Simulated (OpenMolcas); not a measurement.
# A workflow on C5H10O (3-pentanone)

Wanted: the energy (HF/ANO-L-VDZP), then the energy (CASSCF(4,4)/ANO-L-VDZP), then a single-point energy (CASPT2(4,4)/ANO-L-VDZP) of C5H10O (3-pentanone). 

The results are computed with OpenMolcas 26.06.

## Step 1: The structure to begin with

C5H10O has 16 atoms, charge 0, and is taken as a singlet. As SMILES, `CCC(=O)CC`. The shape is that of a GFN2-xTB optimisation. This is one conformer, not always the lowest.

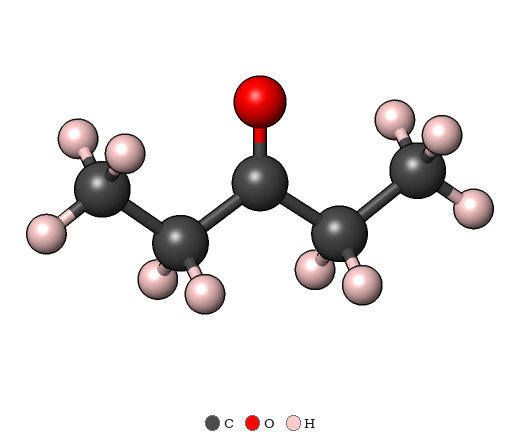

Viewed from a chosen angle; carbon dark grey, oxygen red, hydrogen pink.

## Step 2: A single-point energy at HF/ANO-L-VDZP (RICD fitting) (run 1)

File step1.inp:

```
&GATEWAY
  Coord
  16
  bohr
  C     -4.23105900    -2.09209690    -0.93426170
  C     -1.50883293    -1.42275590    -1.58413851
  C     -0.25859012     0.14959072     0.46247267
  O     -1.32823180     0.77100826     2.36998112
  C      2.45774000     0.87129602    -0.10767659
  C      3.63369767     2.43967422     1.99882001
  H     -4.29827656    -3.16117166     0.81815693
  H     -5.33766372    -0.38132783    -0.67593614
  H     -5.07731615    -3.21355486    -2.43283341
  H     -0.39119221    -3.13828707    -1.85221506
  H     -1.43127857    -0.36020070    -3.35301665
  H      2.48721973     1.91835548    -1.88717499
  H      3.53803974    -0.86375602    -0.40241718
  H      2.56044662     4.16858465     2.27772469
  H      5.57588260     2.92724246     1.53988113
  H      3.60941469     1.38741802     3.76263369
  Basis
  ANO-L-VDZP
  Group
  NoSym
  RICD

&SEWARD

&SCF
  PrOrbitals
  0
```

Started as:

```sh
$ export MOLCAS_MEM=1860
$ pymolcas step1.inp > step1.log
```

The log of the run, cut to the lines that bear on the results:

```text
--- Start Module: gateway ---
[...]
--- Stop Module: gateway /rc=_RC_ALL_IS_WELL_ ---
--- Start Module: seward ---
[...]
      Basis functions          134
--- Stop Module: seward /rc=_RC_ALL_IS_WELL_ ---
[...]
--- Start Module: scf ---
[...]
       Convergence after  12 Iterations
[...]
::    Total SCF energy                               -270.1166554926
[...]
      Total spin, S                                     0.0000000000
[...]
      Total electronic charge=   48.000000
      Total            charge=   -0.000000
[...]
      Dipole Moment (debye):
      Origin of the operator (angstrom)=   -0.1161    0.0674    0.2072
                   X=  1.4823E+00               Y= -8.6085E-01               Z= -2.6440E+00           Total=  3.1511E+00
      Quadrupole Moment (debye*angstrom):
[...]
--- Stop Module: scf /rc=_RC_ALL_IS_WELL_ ---
[...]
```

Run time: 12 s. Hardware: 1 thread of Arm Neoverse V1, shared host; peak memory 0.084 GiB.

## Step 3: The energy at CASSCF(4,4)/ANO-L-VDZP (RICD fitting) (run 2)

File step2.input:

```
&GATEWAY
 Coord
 16
 bohr
 C     -4.23105900    -2.09209690    -0.93426170
 C     -1.50883293    -1.42275590    -1.58413851
 C     -0.25859012     0.14959072     0.46247267
 O     -1.32823180     0.77100826     2.36998112
 C      2.45774000     0.87129602    -0.10767659
 C      3.63369767     2.43967422     1.99882001
 H     -4.29827656    -3.16117166     0.81815693
 H     -5.33766372    -0.38132783    -0.67593614
 H     -5.07731615    -3.21355486    -2.43283341
 H     -0.39119221    -3.13828707    -1.85221506
 H     -1.43127857    -0.36020070    -3.35301665
 H      2.48721973     1.91835548    -1.88717499
 H      3.53803974    -0.86375602    -0.40241718
 H      2.56044662     4.16858465     2.27772469
 H      5.57588260     2.92724246     1.53988113
 H      3.60941469     1.38741802     3.76263369
 Basis=ANO-L-VDZP
 Group=NoSym
 RICD

&SEWARD

&RASSCF
 FileOrb=$CurrDir/step1.ScfOrb
 Spin=1
 Nactel=4 0 0
 Inactive=22
 Ras2=4
 OrbListing=Nothing
 OrbAppear=Compact
```

Started as:

```sh
$ export MOLCAS_MEM=1860
$ pymolcas step2.input > step2.log
```

The log of the run, cut to the lines that bear on the results:

```text
--- Start Module: gateway ---
[...]
--- Stop Module: gateway /rc=_RC_ALL_IS_WELL_ ---
--- Start Module: seward ---
[...]
      Basis functions          134
--- Stop Module: seward /rc=_RC_ALL_IS_WELL_ ---
[...]
--- Start Module: rasscf ---
[...]
      Number of active orbitals                  4
[...]
      Spin quantum number                      0.0
[...]
      Active orbitals                            4
[...]
      Number of CSFs                            20
[...]
      Number of root(s) required                 1
[...]
 ###    WARNING: Large orbital rotation.                                     ###
 ###############################################################################
      Molecular orbital  26 of symmetry 1 MO space 2  weight is    0.490296
[...]
 ###    WARNING: Large orbital rotation.                                     ###
 ###############################################################################
      Molecular orbital   7 of symmetry 1 MO space 1  weight is    0.461843
[...]
 ###    WARNING: Large orbital rotation.                                     ###
 ###############################################################################
      Molecular orbital  23 of symmetry 1 MO space 2  weight is    0.251498
[...]
      Convergence after 39 iterations
[...]
      printout of CI-coefficients larger than  0.05 for root  1
      energy=    -270.185254
      conf/sym  1111     Coeff  Weight
             1  2200  -0.98076 0.96188
             8  2002   0.06318 0.00399
            10  udud   0.07954 0.00633
            12  0220   0.14972 0.02242
            15  uudd  -0.06800 0.00462
      Natural orbitals and occupation numbers for root  1
      sym 1:   1.943022   1.980009   0.056886   0.020084
      ************************************************************************************************************************
      *                                                    Final results                                                     *
[...]
::    RASSCF root number  1 Total energy:   -270.18525422
[...]
      Total electronic charge=   48.000000
      Total            charge=   -0.000000
[...]
      Dipole Moment (debye):
      Origin of the operator (angstrom)=   -0.1161    0.0674    0.2072
                   X=  1.2551E+00               Y= -7.2887E-01               Z= -2.2388E+00           Total=  2.6681E+00
      Quadrupole Moment (debye*angstrom):
[...]
--- Stop Module: rasscf /rc=_RC_ALL_IS_WELL_ ---
[...]
```

Wall time 33 s (1 thread of Arm Neoverse V1, shared host); peak memory 0.084 GiB.

## Step 4: A single-point energy at CASPT2(4,4)/ANO-L-VDZP (RICD fitting, ipea shift 0.25 Eh, pt2 variant SS) (run 3)

File step3.input:

```
* C5H10O CASPT2

&GATEWAY
 Coord
 16
 bohr
 C     -4.23105900    -2.09209690    -0.93426170
 C     -1.50883293    -1.42275590    -1.58413851
 C     -0.25859012     0.14959072     0.46247267
 O     -1.32823180     0.77100826     2.36998112
 C      2.45774000     0.87129602    -0.10767659
 C      3.63369767     2.43967422     1.99882001
 H     -4.29827656    -3.16117166     0.81815693
 H     -5.33766372    -0.38132783    -0.67593614
 H     -5.07731615    -3.21355486    -2.43283341
 H     -0.39119221    -3.13828707    -1.85221506
 H     -1.43127857    -0.36020070    -3.35301665
 H      2.48721973     1.91835548    -1.88717499
 H      3.53803974    -0.86375602    -0.40241718
 H      2.56044662     4.16858465     2.27772469
 H      5.57588260     2.92724246     1.53988113
 H      3.60941469     1.38741802     3.76263369
 Basis = ANO-L-VDZP
 Group = NoSym
 RICD

&SEWARD

&RASSCF
 FileOrb = $CurrDir/step2.RasOrb
 Spin = 1
 Nactel = 4 0 0
 Inactive = 22
 Ras2 = 4
 OrbListing = Nothing
 OrbAppear = Compact

&CASPT2
 Imaginary = 0.2
```

Started as:

```sh
$ export MOLCAS_MEM=1860
$ pymolcas step3.input > step3.log
```

The log of the run, cut to the lines that bear on the results:

```text
--- Start Module: gateway ---
[...]
--- Stop Module: gateway /rc=_RC_ALL_IS_WELL_ ---
[...]
      Basis functions          134
[...]
--- Start Module: rasscf ---
[...]
      Number of active orbitals                  4
[...]
      Spin quantum number                      0.0
[...]
      Active orbitals                            4
[...]
      Number of CSFs                            20
[...]
      Number of root(s) required                 1
[...]
      Convergence after  4 iterations
[...]
      printout of CI-coefficients larger than  0.05 for root  1
      energy=    -270.185254
      conf/sym  1111     Coeff  Weight
             1  2200  -0.98076 0.96188
             8  2002   0.06318 0.00399
            10  udud   0.07954 0.00633
            12  0220   0.14972 0.02241
            15  uudd  -0.06800 0.00462
      Natural orbitals and occupation numbers for root  1
      sym 1:   1.943022   1.980009   0.056885   0.020084
      ************************************************************************************************************************
      *                                                    Final results                                                     *
[...]
::    RASSCF root number  1 Total energy:   -270.18525422
[...]
      Total electronic charge=   48.000000
      Total            charge=   -0.000000
[...]
      Dipole Moment (debye):
      Origin of the operator (angstrom)=   -0.1161    0.0674    0.2072
                   X=  1.2550E+00               Y= -7.2887E-01               Z= -2.2388E+00           Total=  2.6681E+00
      Quadrupole Moment (debye*angstrom):
[...]
--- Stop Module: rasscf /rc=_RC_ALL_IS_WELL_ ---
[...]
--- Start Module: caspt2 ---
[...]
      E2 (Variational):          -0.8089035896
      Total energy:            -270.9941578143
[...]
      Reference weight:           0.79115
[...]
::    CASPT2 Root  1     Total energy:   -270.99415781
[...]
--- Stop Module: caspt2 /rc=_RC_ALL_IS_WELL_ ---
[...]
```

Run time: 17 s. Hardware: 1 thread of Arm Neoverse V1, shared host; peak memory 0.15 GiB.

## Step 5: What came out

| quantity | value |
| --- | --- |
| run 1, HF/ANO-L-VDZP: total energy | -270.11666 Eh |
| run 1, HF/ANO-L-VDZP: dipole moment | 3.15 D |
| run 1, HF/ANO-L-VDZP: HOMO energy | -11.07 eV |
| run 1, HF/ANO-L-VDZP: LUMO energy | 2.40 eV |
| run 1, HF/ANO-L-VDZP: HOMO–LUMO gap | 13.47 eV |
| run 2, CASSCF(4,4)/ANO-L-VDZP: total energy | -270.18525 Eh |
| run 2, CASSCF(4,4)/ANO-L-VDZP: dipole moment (CASSCF density) | 2.67 D |
| run 3, CASPT2(4,4)/ANO-L-VDZP: total energy | -270.99416 Eh |
| run 3, CASPT2(4,4)/ANO-L-VDZP: dipole moment (CASSCF density) | 2.67 D |

Mulliken charges (run 3, CASPT2(4,4)/ANO-L-VDZP) of the CASSCF density run from -0.32 on O4 to +0.35 on C3; they depend strongly on the basis.
